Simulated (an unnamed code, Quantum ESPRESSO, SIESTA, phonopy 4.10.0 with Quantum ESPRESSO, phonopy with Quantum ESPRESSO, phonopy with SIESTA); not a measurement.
## Li3SeI (Pm-3m): zone-centre modes from displaced atoms

Is this structure of Li3SeI (Pm-3m) stable at the zone centre, and do the programs agree?

Main program and level: Quantum ESPRESSO 7.5; DFT PBE, scalar-relativistic, plane waves, SSSP efficiency pseudopotentials (first level).

The structure was built from a prototype and need not be the compound's stable phase.

## 1. Set-up

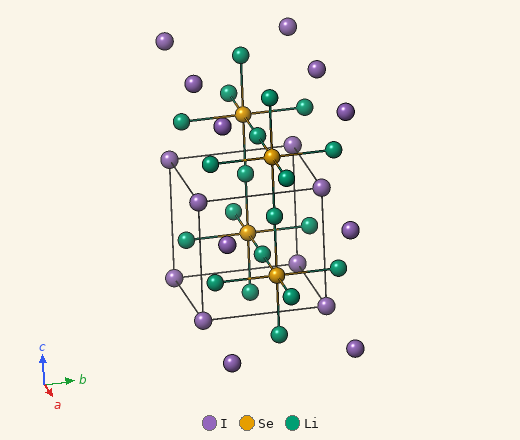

The cell as given, slightly off an axis (iodine purple, selenium orange, lithium teal). 2×1×2 cells are drawn. Some periodic images of atoms are drawn too.

## 2. A first look

A cheap run with smearing and empty bands tells whether the crystal has a gap, which sets the smearing width and the k meshes later on.

This step: DFT PBE, scalar-relativistic, plane waves, PAW; PAW set soft_1 (unnamed code).

Contents of input.yaml:

```yaml
crystal:
  lattice:
    - [5.206, 0.0, 0.0]
    - [0.0, 5.206, 0.0]
    - [0.0, 0.0, 5.206]
  atoms:
    - { symbol: I, position: [0.0, 0.0, 0.0] }
    - { symbol: Se, position: [0.5, 0.5, 0.5] }
    - { symbol: Li, position: [0.5, 0.5, 0.0] }
    - { symbol: Li, position: [0.5, 0.0, 0.5] }
    - { symbol: Li, position: [0.0, 0.5, 0.5] }
kpoints:
  mp_grid: { grid: [4, 4, 4] }
hamiltonian:
  xc: pbe
  pseudopotentials: { kind: paw, paw: { folder: soft_1 } }
scf:
  occupations: { method: gaussian, width: 0.1 }
output:
  forces: true
  stress: true
  eigenvalues: true
```

Launch:

```bash
$ dft run input.yaml --threads 4 --pin off --max-ram 9216MiB --backend cpu --events-out ev --progress --plain --runs-dir out
```

Numbers of over 12 decimals in the logs are rounded to 6 here.

The log of the run:

```text
Engine: dft, aarch64-unknown-linux-gnu
Pseudopotentials: kind: paw
Pseudopotential: I, paw, valence charge 17, recommended cutoff 420 eV (normal), soft_1/I.paw
Pseudopotential: Se, paw, valence charge 16, recommended cutoff 420 eV (normal), soft_1/Se.paw
Pseudopotential: Li, paw, valence charge 3, recommended cutoff 420 eV (normal), soft_1/Li.paw
Functional definition: PBE
  parameter kappa = 0.804
  parameter beta = 0.066725
  exchange = pbe_x(kappa = kappa, mu = beta*pi^2/3)
  correlation = pbe_c(beta = beta)
Crystal: 5 atoms, lattice volume = 141.095 Å³
Basis set: ecut = 420 eV, 2777 PW (Γ), exchange–correlation on 72×72×72 points (8 copies of the dense FFT grid, shifted against one another)
Bands: 26, of which v1, the nominal top of the filled ones, is band 21 counted from 1 (20 counted from 0)
Symmetry: 48 space group operations
Space group: Pm-3m (ITA 221), of the structure as read, at distance tolerance 5.2e-5 Å
[...]
Σ components = -13601.747749   (vs F -13601.747749, Δ=0.00e0)
--- Forces (eV/Å), atoms counted from 1 ---
  atom   1  I     -0.00000000     0.00000000    -0.00000000
  atom   2  Se     0.00000000    -0.00000000     0.00000000
  atom   3  Li     0.00000000    -0.00000000    -0.00000000
  atom   4  Li     0.00000000    -0.00000000    -0.00000000
  atom   5  Li     0.00000000     0.00000000    -0.00000000
  max |Σ_I F_I| component: 1.36e-29 eV/Å
--- Stress (GPa, compression-positive) ---
       -2.767952       0.000000       0.000000
        0.000000      -2.767952       0.000000
        0.000000      -0.000000      -2.767952
  P = ⅓ Tr σ = -2.7680 GPa (-27.680 kbar)
--- Band table (eV; the first three rows and the last of 10) ---
  k-point 0: bands = [... 17 lower, 0.1955, 1.5126, 1.5126, 1.5126, 4.5247, 6.3138, 6.3138, 9.6091]
  k-point 1: bands = [... 17 lower, 0.3794, 1.0127, 1.3219, 1.3219, 5.4371, 6.4857, 7.0181, 8.3509]
  k-point 2: bands = [... 17 lower, 0.8033, 0.8033, 0.8866, 0.8866, 6.7494, 6.8034, 7.2947, 8.0542]
  k-point 9: bands = [... 17 lower, 0.2672, 0.7745, 0.7745, 0.7745, 7.3611, 7.3611, 7.3611, 8.3424]
[key lines of the parts left out:]
SCF converged after 9 iterations
Free energy (F): -13601.747749 eV
Fermi energy:    3.109549 eV
```

It took 0.75 s on 4 threads of Arm Neoverse V2, shared host; peak memory 0.41 GiB.

Worked out from the results:

- pressure: -2.768 GPa
- gap on the k-mesh: 2.837 eV
- volume per atom: 28.22 Å³

A gap of 2.8 eV opens on this mesh, so the crystal is taken as an insulator; the start stands at -2.8 GPa.

## 3. The level's own cell, Quantum ESPRESSO PBE

A level has its own equilibrium cell, which is sought here; levels that aren't relaxed below take the first one's cell. Plane waves with SSSP efficiency potentials: the basis doesn't move with the atoms and converges with the cutoff.

This step: DFT PBE, scalar-relativistic, plane waves, SSSP efficiency pseudopotentials (Quantum ESPRESSO 7.5).

Contents of relax.py:

```python
import os
import numpy as np
from ase.io import read, write
from ase.calculators.espresso import Espresso, EspressoProfile
from ase.constraints import FixSymmetry
from ase.optimize import BFGS
from ase.filters import FrechetCellFilter

def calculator(label):
    return Espresso(profile=EspressoProfile(command='mpirun -n 4 pw.x -nk 4', pseudo_dir=os.path.abspath('pseudo')), directory=label,
                    pseudopotentials={'I': 'I.upf', 'Se': 'Se.upf', 'Li': 'Li.upf'}, kpts=(4, 4, 4),
                    input_data=dict(ecutwfc=81.0, ecutrho=648.0, occupations='smearing', smearing='gaussian', degauss=0.002, conv_thr=1e-10,
                                    mixing_beta=0.7, electron_maxstep=200, tprnfor=True, tstress=True, disk_io='none'))

atoms = read('POSCAR')
atoms.set_constraint(FixSymmetry(atoms, symprec=1e-3))
atoms.calc = calculator('relax')
opt = BFGS(FrechetCellFilter(atoms), trajectory='relax.traj')
if not opt.run(fmax=0.002, steps=80):
    raise RuntimeError('relaxation not converged')
print('cell', atoms.cell.cellpar().round(4), 'volume per atom', round(atoms.get_volume() / len(atoms), 4))
```

Contents of POSCAR:

```
I  Se Li
 1.0000000000000000
     5.2060000000000004    0.0000000000000000    0.0000000000000000
     0.0000000000000000    5.2060000000000004    0.0000000000000000
     0.0000000000000000    0.0000000000000000    5.2060000000000004
 I   Se  Li 
   1   1   3
Direct
  0.0000000000000000  0.0000000000000000  0.0000000000000000
  0.5000000000000000  0.5000000000000000  0.5000000000000000
  0.5000000000000000  0.5000000000000000  0.0000000000000000
  0.5000000000000000  0.0000000000000000  0.5000000000000000
  0.0000000000000000  0.5000000000000000  0.5000000000000000
```

Launch:

```bash
$ python relax.py
```

The log of the run:

```text
[clock times left out]
Step          Energy          fmax
BFGS:    0    -6344.900780        0.486659
BFGS:    1    -6344.910807        0.476557
BFGS:    2    -6345.100167        0.141355
BFGS:    3    -6345.114713        0.027998
BFGS:    4    -6345.115300        0.001272
cell [ 4.9251  4.9251  4.9251 90.     90.     90.    ] volume per atom 23.8931
```

Relaxation path:

```csv
step,energy less that of the first step (eV),volume (Å³)
1,0.0000,141.10
2,-0.0100,140.51
3,-0.1994,124.62
4,-0.2139,118.47
5,-0.2145,119.47
```

```csv
"conventional cell, symmetrised",before,after,change
a (Å),5.206,4.925,-5.4 %
b (Å),5.206,4.925,-5.4 %
c (Å),5.206,4.925,-5.4 %
volume (Å³/atom),28.22,23.89,-15.3 %
```

Final coordinates:

```
I Se Li
1.0
     4.92509    0.00000    0.00000
     0.00000    4.92509    0.00000
     0.00000    0.00000    4.92509
I Se Li
1 1 3
Direct
  0.00000 0.00000 0.00000
  0.50000 0.50000 0.50000
  0.50000 0.50000 0.00000
  0.50000 0.00000 0.50000
  0.00000 0.50000 0.50000
```

Worked out from the results:

| Quantity | Value |
| --- | --- |
| volume per atom | 23.89 Å³ |

The cutoff is raised for this step, since the stress converges more slowly than the forces and a low one would shrink the cell.

## 4. Displaced cells, Quantum ESPRESSO PBE (own cell)

At the zone centre all cells move alike, so single atoms of the unit cell are moved, by 0.02 Å along the few directions that symmetry leaves unlike.

Contents of forces.py:

```python
import os
import numpy as np
from ase.io import read, write
from ase.calculators.espresso import Espresso, EspressoProfile
from glob import glob

def calculator(label):
    return Espresso(profile=EspressoProfile(command='mpirun -n 4 pw.x -nk 4', pseudo_dir=os.path.abspath('pseudo')), directory=label,
                    pseudopotentials={'I': 'I.upf', 'Se': 'Se.upf', 'Li': 'Li.upf'}, kpts=(4, 4, 4),
                    input_data=dict(ecutwfc=60.0, ecutrho=480.0, occupations='smearing', smearing='gaussian', degauss=0.002, conv_thr=1e-10,
                                    mixing_beta=0.7, electron_maxstep=200, tprnfor=True, tstress=False, disk_io='none'))

forces = []
for name in sorted(glob('POSCAR-*')):
    atoms = read(name, format='vasp')
    atoms.calc = calculator(name.replace('POSCAR', 'disp'))
    forces.append(atoms.get_forces())
    print(name, 'energy', round(atoms.get_potential_energy(), 6), 'eV  largest force', round(float(abs(forces[-1]).max()), 5), 'eV/A', flush=True)
np.save('forces.npy', np.array(forces))
```

Contents of POSCAR:

```
I  Se Li
 1.0000000000000000
     4.9250876999999997    0.0000000000000000    0.0000000000000000
     0.0000000000000000    4.9250876999999997    0.0000000000000000
     0.0000000000000000    0.0000000000000000    4.9250876999999997
 I   Se  Li 
   1   1   3
Direct
  0.0000000000000000  0.0000000000000000  0.0000000000000000
  0.5000000000000000  0.5000000000000000  0.5000000000000000
  0.5000000000000000  0.5000000000000000  0.0000000000000000
  0.5000000000000000  0.0000000000000000  0.5000000000000000
  0.0000000000000000  0.5000000000000000  0.5000000000000000
```

Contents of displace.py:

```python
import phonopy
from phonopy.interface.calculator import read_crystal_structure, write_supercells_with_displacements

cell, info = read_crystal_structure('POSCAR', interface_mode='vasp')
ph = phonopy.Phonopy(cell, supercell_matrix=[1, 1, 1], primitive_matrix='P')
ph.generate_displacements(distance=0.02)
write_supercells_with_displacements('vasp', ph.supercell, ph.supercells_with_displacements)
ph.save('phonopy_disp.yaml')
print(len(ph.supercells_with_displacements), 'displaced supercells of', len(ph.supercell), 'atoms')
```

Launch:

```bash
$ python displace.py
$ python forces.py
```

The log of the run:

```text
POSCAR-001 energy -6345.113185 eV  largest force 0.02202 eV/A
POSCAR-002 energy -6345.112179 eV  largest force 0.11026 eV/A
POSCAR-003 energy -6345.112811 eV  largest force 0.06931 eV/A
```

The largest force components lie between 0.022 and 0.11 eV/Å. The forces are taken at 60 Ry, well under the cutoff of the relaxation, so they carry a larger basis error.

## 5. Force constants by phonopy, Quantum ESPRESSO PBE (own cell)

Forces over shifts give the constants, symmetry fills in the rest, and the drift of the forces is removed so that the acoustic modes vanish at Γ.

Contents of phonons.py:

```python
import numpy as np
import phonopy

ph = phonopy.load('phonopy_disp.yaml', produce_fc=False, is_nac=False)
f = np.load('forces.npy')
ph.forces = f - f.mean(axis=1, keepdims=True)
ph.produce_force_constants()
ph.symmetrize_force_constants()
ph.run_qpoints([[0, 0, 0]])
print('THz', np.round(ph.qpoints.frequencies[0], 3))
ph.set_irreps([0, 0, 0], degeneracy_tolerance=0.05)
ph.show_irreps()
```

Launch:

```bash
$ python phonons.py
```

The log of the run:

```text
THz [-2.93  -2.93  -2.93  -2.885 -2.885 -2.885 -0.    -0.     0.     2.676
  2.676  2.676 13.629 13.629 13.629]

-------------------------------
  Irreducible representations
-------------------------------
q-point: [0. 0. 0.]
Point group: m-3m
Point group at q-point: m-3m

Original rotation matrices:

     1         2         3         4         5         6
 --------  --------  --------  --------  --------  --------
  1  0  0  -1  0  0   0 -1  0   0  1  0  -1  0  0   1  0  0
  0  1  0   0 -1  0   1  0  0  -1  0  0   0 -1  0   0  1  0
  0  0  1   0  0 -1   0  0  1   0  0 -1   0  0  1   0  0 -1

     7         8         9        10        11        12
 --------  --------  --------  --------  --------  --------
  0  1  0   0 -1  0   1  0  0  -1  0  0   0 -1  0   0  1  0
 -1  0  0   1  0  0   0 -1  0   0  1  0  -1  0  0   1  0  0
  0  0  1   0  0 -1   0  0 -1   0  0  1   0  0 -1   0  0  1

    13        14        15        16        17        18
 --------  --------  --------  --------  --------  --------
 -1  0  0   1  0  0   0  1  0   0 -1  0   0  0  1   0  0 -1
  0  1  0   0 -1  0   1  0  0  -1  0  0   1  0  0  -1  0  0
  0  0 -1   0  0  1   0  0 -1   0  0  1   0  1  0   0 -1  0

    19        20        21        22        23        24
 --------  --------  --------  --------  --------  --------
  0  0  1   0  0 -1   0  0  1   0  0 -1   0  0  1   0  0 -1
  0 -1  0   0  1  0  -1  0  0   1  0  0   0  1  0   0 -1  0
  1  0  0  -1  0  0   0 -1  0   0  1  0  -1  0  0   1  0  0

    25        26        27        28        29        30
 --------  --------  --------  --------  --------  --------
  0  0 -1   0  0  1   0  0 -1   0  0  1   0  0 -1   0  0  1
  1  0  0  -1  0  0   0 -1  0   0  1  0  -1  0  0   1  0  0
  0 -1  0   0  1  0  -1  0  0   1  0  0   0  1  0   0 -1  0

    31        32        33        34        35        36
 --------  --------  --------  --------  --------  --------
  0  0 -1   0  0  1   0  1  0   0 -1  0   1  0  0  -1  0  0
[...]
37        38        39        40        41        42
 --------  --------  --------  --------  --------  --------
[...]
43        44        45        46        47        48
 --------  --------  --------  --------  --------  --------
[...]
Transformation matrix:

 1.000  0.000  0.000
 0.000  1.000  0.000
 0.000  0.000  1.000

Rotation matrices after transformation matrix:

     E         i        C4        S4       C4^2       sgh
 --------  --------  --------  --------  --------  --------
[...]
C4        S4       C4^2       sgh       C2        sgd
 --------  --------  --------  --------  --------  --------
[...]
C4^2       sgh       C2        sgd       C3        S6
 --------  --------  --------  --------  --------  --------
[...]
C2        sgd       C3        S6        C4        S4
 --------  --------  --------  --------  --------  --------
[...]
C3        S6        C2        sgd       C3        S6
 --------  --------  --------  --------  --------  --------
[...]
C4        S4        C3        S6        C4        S4
 --------  --------  --------  --------  --------  --------
[...]
0  1  0   0 -1  0   0  0  1   0  0 -1   0  0  1   0  0 -1
  1  0  0  -1  0  0   1  0  0  -1  0  0   0 -1  0   0  1  0

    C3        S6        C2        sgd       C3        S6
 --------  --------  --------  --------  --------  --------
  0 -1  0   0  1  0  -1  0  0   1  0  0   0 -1  0   0  1  0
  0  0  1   0  0 -1   0  0  1   0  0 -1   0  0 -1   0  0  1
 -1  0  0   1  0  0   0  1  0   0 -1  0   1  0  0  -1  0  0

    C2        sgd       C3        S6        C4        S4
 --------  --------  --------  --------  --------  --------
 -1  0  0   1  0  0   0  1  0   0 -1  0   1  0  0  -1  0  0
  0  0 -1   0  0  1   0  0 -1   0  0  1   0  0 -1   0  0  1
  0 -1  0   0  1  0  -1  0  0   1  0  0   0  1  0   0 -1  0

Character table:

  1 (  -2.930): Not found. Try adjusting tolerance value in IRREPS.
    ( 6,   0.0) ( 6, 180.0) ( 0,   0.0) ( 0,   0.0) ( 2, 180.0) ( 2,   0.0)
    ( 0,   0.0) ( 0,   0.0) ( 2, 180.0) ( 2,   0.0) ( 0,   0.0) ( 0,   0.0)
    ( 2, 180.0) ( 2,   0.0) ( 0,   0.0) ( 0,   0.0) ( 0,   0.0) ( 0,   0.0)
    ( 0,   0.0) ( 0,   0.0) ( 0,   0.0) ( 0,   0.0) ( 0,   0.0) ( 0,   0.0)
    ( 0,   0.0) ( 0,   0.0) ( 0,   0.0) ( 0,   0.0) ( 0,   0.0) ( 0,   0.0)
    ( 0,   0.0) ( 0,   0.0) ( 0,   0.0) ( 0,   0.0) ( 0,   0.0) ( 0,   0.0)
    ( 0,   0.0) ( 0,   0.0) ( 0,   0.0) ( 0,   0.0) ( 0,   0.0) ( 0,   0.0)
    ( 0,   0.0) ( 0,   0.0) ( 0,   0.0) ( 0,   0.0) ( 0,   0.0) ( 0,   0.0)

  7 (  -0.000): T1u
    ( 3,   0.0) ( 3, 180.0) ( 1,   0.0) ( 1, 180.0) ( 1, 180.0) ( 1,   0.0)
    ( 1,   0.0) ( 1, 180.0) ( 1, 180.0) ( 1,   0.0) ( 1, 180.0) ( 1,   0.0)
    ( 1, 180.0) ( 1,   0.0) ( 1, 180.0) ( 1,   0.0) ( 0,   0.0) ( 0,   0.0)
    ( 1, 180.0) ( 1,   0.0) ( 0,   0.0) ( 0,   0.0) ( 1,   0.0) ( 1, 180.0)
    ( 0,   0.0) ( 0,   0.0) ( 1, 180.0) ( 1,   0.0) ( 0,   0.0) ( 0,   0.0)
    ( 1,   0.0) ( 1, 180.0) ( 0,   0.0) ( 0,   0.0) ( 1,   0.0) ( 1, 180.0)
    ( 0,   0.0) ( 0,   0.0) ( 1, 180.0) ( 1,   0.0) ( 0,   0.0) ( 0,   0.0)
    ( 1, 180.0) ( 1,   0.0) ( 0,   0.0) ( 0,   0.0) ( 1,   0.0) ( 1, 180.0)

 10 (   2.676): T1u
[...]
13 (  13.629): T1u
    ( 3,   0.0) ( 3, 180.0) ( 1,   0.0) ( 1, 180.0) ( 1, 180.0) ( 1,   0.0)
    ( 1,   0.0) ( 1, 180.0) ( 1, 180.0) ( 1,   0.0) ( 1, 180.0) ( 1,   0.0)
    ( 1, 180.0) ( 1,   0.0) ( 1, 180.0) ( 1,   0.0) ( 0,   0.0) ( 0,   0.0)
    ( 1, 180.0) ( 1,   0.0) ( 0,   0.0) ( 0,   0.0) ( 1,   0.0) ( 1, 180.0)
    ( 0,   0.0) ( 0,   0.0) ( 1, 180.0) ( 1,   0.0) ( 0,   0.0) ( 0,   0.0)
    ( 1,   0.0) ( 1, 180.0) ( 0,   0.0) ( 0,   0.0) ( 1,   0.0) ( 1, 180.0)
    ( 0,   0.0) ( 0,   0.0) ( 1, 180.0) ( 1,   0.0) ( 0,   0.0) ( 0,   0.0)
    ( 1, 180.0) ( 1,   0.0) ( 0,   0.0) ( 0,   0.0) ( 1,   0.0) ( 1, 180.0)
```

Numbers from this step:

* highest optical zone-centre mode (no LO-TO term): 454.6 cm⁻¹
* lowest optical zone-centre mode: -97.74 cm⁻¹

No LO-TO term; unit eigenvectors of the mass-weighted matrix. The modes at Γ (shares of kinetic energy by element, %) (negative means imaginary):

```csv
mode,frequency (cm⁻¹),I %,Se %,Li %
1,-97.7,14,1,85
2,-97.7,14,1,85
3,-97.7,14,1,85
4,-96.2,0,0,100
5,-96.2,0,0,100
6,-96.2,0,0,100
7,0.0,56,35,9
8,0.0,56,35,9
9,0.0,56,35,9
10,89.3,30,58,13
11,89.3,30,58,13
12,89.3,30,58,13
13,454.6,0,7,93
14,454.6,0,7,93
15,454.6,0,7,93
```

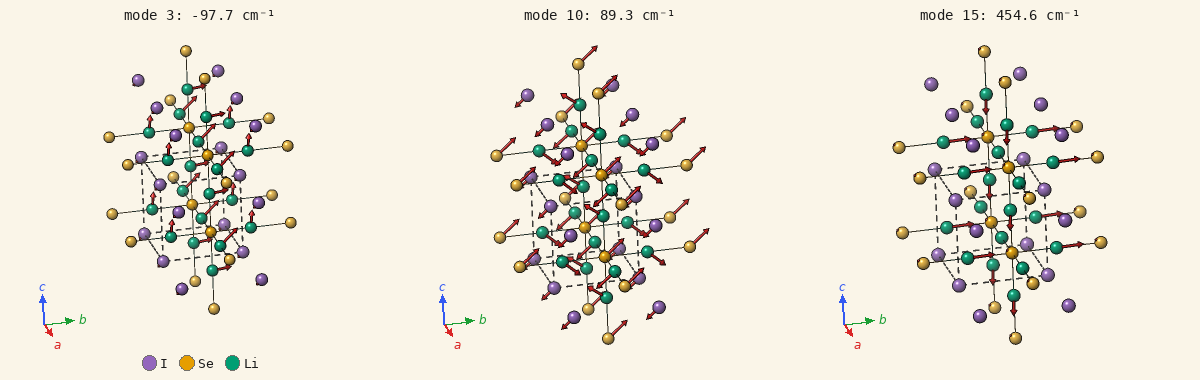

Displacement patterns of modes 3, 10 and 15 at Γ; arrows are exaggerated. 2×1×2 cells are drawn. Some periodic images of atoms are drawn too.

The lowest optical mode at Γ is imaginary, 98i cm⁻¹.

## 6. Forces on displaced atoms, SIESTA PBE DZP

Strictly confined atomic orbitals (DZP) keep the basis small; forces then carry an error of the basis and a ripple from the real-space grid.

This step: DFT PBE, numerical atomic orbitals (DZP), PseudoDojo norm-conserving pseudopotentials converted to PSML (SIESTA 5.4.2).

Contents of forces.py:

```python
import os
import numpy as np
from ase.io import read, write
from ase.units import Rydberg
from ase.calculators.siesta import Siesta
from ase.calculators.siesta.parameters import Species
from glob import glob

def calculator(label):
    return Siesta(label='siesta', directory=label, command='mpirun -n 4 siesta < PREFIX.fdf > PREFIX.out', xc='PBE', basis_set='DZP',
                  energy_shift=0.02 * Rydberg, mesh_cutoff=800 * Rydberg, spin='non-polarized', pseudo_path=os.path.abspath('pseudo'), symlink_pseudos=True,
                  species=[Species(symbol=e, basis_set='DZP', pseudopotential=e + '.psml') for e in ['I', 'Se', 'Li']],
                  fdf_arguments={'kgrid.MonkhorstPack': ['4 0 0 0.0', '0 4 0 0.0', '0 0 4 0.0'], 'SCF.DM.Tolerance': 1e-6, 'MaxSCFIterations': 200, 'SCF.MustConverge': True,
                                 'ElectronicTemperature': '0.01 eV', 'SCF.Mixer.Weight': 0.2, 'SCF.Mixer.History': 8, 'Diag.ParallelOverK': True, 'PAO.Polarization.NonPerturbative': True,
                                 'Grid.CellSampling': ['0.5 0.5 0.0', '0.5 0.0 0.5', '0.0 0.5 0.5']})

forces = []
for name in sorted(glob('POSCAR-*')):
    atoms = read(name, format='vasp')
    atoms.calc = calculator(name.replace('POSCAR', 'disp'))
    forces.append(atoms.get_forces())
    print(name, 'energy', round(atoms.get_potential_energy(), 6), 'eV  largest force', round(float(abs(forces[-1]).max()), 5), 'eV/A', flush=True)
np.save('forces.npy', np.array(forces))
```

POSCAR is that of step 4.

displace.py is that of step 4.

Launch:

```bash
$ python displace.py
$ python forces.py
```

The log of the run:

```text
POSCAR-001 energy -4240.612237 eV  largest force 0.02363 eV/A
POSCAR-002 energy -4240.611181 eV  largest force 0.11455 eV/A
POSCAR-003 energy -4240.611837 eV  largest force 0.07591 eV/A
```

Worked out from the results:

* net force left over, by displaced cell: 0, 1.00e-5, 1.00e-5 eV/Å

The largest force components lie between 0.024 and 0.11 eV/Å.

(Continued in part 2 of 2.)

[Host names and launcher messages were left out of these logs when they were recorded.]

[Logs are printed without paths, hosts, clocks, repeated set-up lines and the standing remarks that a program may print on its own settings, such as how far it seeks lower states.]

[Hosts, paths, dates, database ids (printed as entryN), source tags and the programs' standing remarks are cut or masked in the printed files.]
